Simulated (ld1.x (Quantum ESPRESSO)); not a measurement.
**Pseudopotential generation, with input and output: Ga**

System: gallium (Ga, Z = 31), core [Ne] 3s2, reference valence 3p6 3d10 4s1 4p0 (an ion of charge +2), valence charge 19.
Method: PAW potential, PBEsol, scalar-relativistic, made with ld1.x (Quantum ESPRESSO) 7.5.

Input file:
```
 &input
   title='Ga', zed=31., rel=1, dft='PBESOL', iswitch=3,
   config='[Ar] 3d10 4s1 4p0',
   nld=3, rlderiv=2.40, eminld=-11.0, emaxld=5.0, deld=0.04
 /
 &inputp
   pseudotype=3, lpaw=.true., tm=.true., lloc=-1, rcloc=1.35,
   nlcc=.true., rcore=0.65,
   which_augfun='PSQ', rmatch_augfun=0.50,
   file_pseudopw='Ga.UPF', file_wfcaegen='ae.wfc', file_wfcncgen='nc.wfc', file_beta='beta', file_chi='chi', file_wfcusgen='us.wfc'
 /
6
4S  1  0   1.00   0.00  1.60  2.20  0.0
4S  1  0   0.00  -1.55  1.60  2.20  0.0
3P  2  1   6.00   0.00  0.95  0.95  0.0
4P  3  1   0.00   0.00  0.95  0.95  0.0
3D  3  2  10.00   0.00  0.55  0.70  0.0
3D  3  2   0.00  -2.15  0.55  0.70  0.0
 &test
   configts(1)='3p6 3d10 4s1 4p0'
 /
```

Run as:
```bash
ld1.x < Ga.in > Ga.out
```

Output:
```
     Program LD1 v.7.5
     --------------------------- All-electron run ----------------------------

     Ga
     scalar relativistic calculation

     atomic number is 31.00
     dft =PBESOL   lsd =0 sic =0 latt =0  beta=0.20 tr2=1.0E-14
     Exchange-correlation= PBESOL
                           (   1   4  10   8   0   0   0)
     mesh =1205 r(mesh) = 101.09016 a.u. xmin = -7.00 dx = 0.01250
     1 Ry =  13.60569312 eV, c = 137.03599908

     n l     nl                  e(Ry)          e(Ha)          e(eV)
     1 0     1S 1( 2.00)      -752.7520      -376.3760    -10241.7130
     2 0     2S 1( 2.00)       -94.1844       -47.0922     -1281.4441
     2 1     2P 1( 6.00)       -82.2079       -41.1040     -1118.4958
     3 0     3S 1( 2.00)       -12.3576        -6.1788      -168.1337
     3 1     3P 1( 6.00)        -8.7494        -4.3747      -119.0423
     3 2     3D 1(10.00)        -2.8949        -1.4474       -39.3869
     4 0     4S 1( 1.00)        -1.9133        -0.9566       -26.0317
     4 1     4P 1( 0.00)        -1.2974        -0.6487       -17.6518

     final scf error:  9.5E-15 reached in  32 iterations

     Etot =   -3882.949002 Ry,   -1941.474501 Ha,  -52830.212540 eV

     Ekin =    3948.660095 Ry,    1974.330048 Ha,   53724.257504 eV
     Encl =   -9318.110718 Ry,   -4659.055359 Ha, -126779.354921 eV
     Eh   =    1633.509839 Ry,     816.754920 Ha,   22225.033589 eV
     Exc  =    -147.008219 Ry,     -73.504109 Ha,   -2000.148711 eV

     normalization and overlap integrals

     s(1S/1S) =  1.000000  <r> =   0.0486  <r2> =    0.0032  r(max) =   0.0319
     s(2S/2S) =  1.000000  <r> =   0.2180  <r2> =    0.0560  r(max) =   0.1833
     s(2P/2P) =  1.000000  <r> =   0.1908  <r2> =    0.0446  r(max) =   0.1464
     s(3S/3S) =  1.000000  <r> =   0.6525  <r2> =    0.4917  r(max) =   0.5647
     s(3P/3P) =  1.000000  <r> =   0.6795  <r2> =    0.5447  r(max) =   0.5647
     s(3D/3D) =  1.000000  <r> =   0.7980  <r2> =    0.8242  r(max) =   0.5305
     s(4S/4S) =  1.000000  <r> =   2.0699  <r2> =    4.8793  r(max) =   1.7834
     s(4P/4P) =  1.000000  <r> =   2.5071  <r2> =    7.2030  r(max) =   2.1244

     ------------------------ End of All-electron run ------------------------

     --------------------- Generating PAW atomic setup --------------------

      Generating local potential from pseudized AE potential:
      Matching radius rcloc =   1.3500

      Local pseudo, rcloc= 1.338 Estimated cut-off energy=    13.13 Ry

      Computing core charge for nlcc:

       r > 0.66 : true rho core
       r < 0.66 : rho core = a sin(br)/r    a=   7.75  b=   3.62

      Integrated core pseudo-charge :   2.33
      Wfc-us  4S rcutus= 2.206  Estimated cut-off energy=     9.84 Ry
      Wfc-us  4S rcutus= 2.206  Estimated cut-off energy=    10.68 Ry
      Wfc-us  3D rcutus= 0.698  Estimated cut-off energy=   231.44 Ry
      Wfc-us  3D rcutus= 0.698  Estimated cut-off energy=   233.72 Ry

 %%%%%%%%%%%%%%%%%%%%%%%%%%%%%%%%%%%%%%%%%%%%%%%%%%%%%%%%%%%%%%%%%%%%%%%%%%%%%%
     Error in routine invmat (3):
     error in DGETRF
 %%%%%%%%%%%%%%%%%%%%%%%%%%%%%%%%%%%%%%%%%%%%%%%%%%%%%%%%%%%%%%%%%%%%%%%%%%%%%%

     stopping ...
```

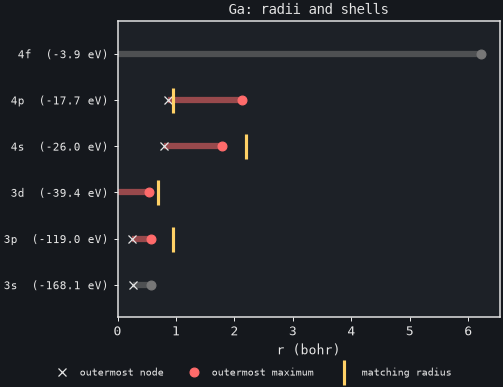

Fig. 1: Outer shells of the all-electron reference atom: each bar runs from the outermost node (or the nucleus) to the outermost maximum of u(r); the tick is the radius chosen for the pseudo-wave. Shells without a tick have no pseudo-wave of their own. Levels, nodes and maxima are from ld1.x, scalar-relativistic.

- Radii against the shells: 3p: 0.95 bohr, outside the maximum; 3d: 0.70 bohr, outside the maximum; 4s: 2.20 bohr, outside the maximum; 4p: 0.95 bohr, between node and maximum.

Outcome:

```tsv
quantity	value
outcome	ended with an error
hardware	1 CPU thread, shared host
```

Diagnosis:

The generator stopped with the message “invmat: error in DGETRF”. In words: the matrix B = ⟨φ|χ⟩ of the projectors is singular.

Timing: the calculation behind this lasted 0.11 s of wall time on one thread (processor not recorded).
